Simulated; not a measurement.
Atomic tennessine (Ts) in the configuration [Rn] 5f14 6d10 7s2 7p5 (high spin). Theory: scalar-relativistic Kohn-Sham, PBEsol, spin-polarised, spherical densities, point nucleus (computed with the in-house radial solver).

Wanted: the screened charge −r V(r) of the Kohn-Sham potential of spin up.

Close to the nucleus it reaches 117, near the nuclear charge 117. It falls through 58.5, midway between the nuclear and the ionic charge, at r = 0.14 bohr, and stands at 0.15 at the end of the plot (r = 9.4 bohr); the net charge is 0. The exact potential would level off one unit above the net charge.

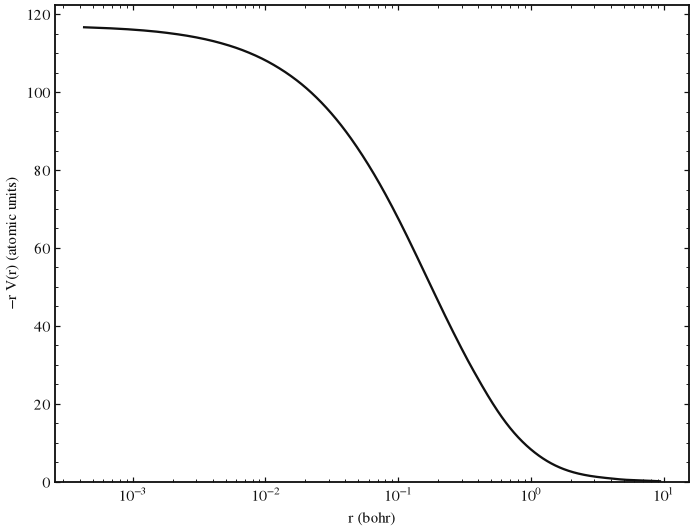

Time and hardware: the run behind this took 0.4 s on one thread (processor not recorded).
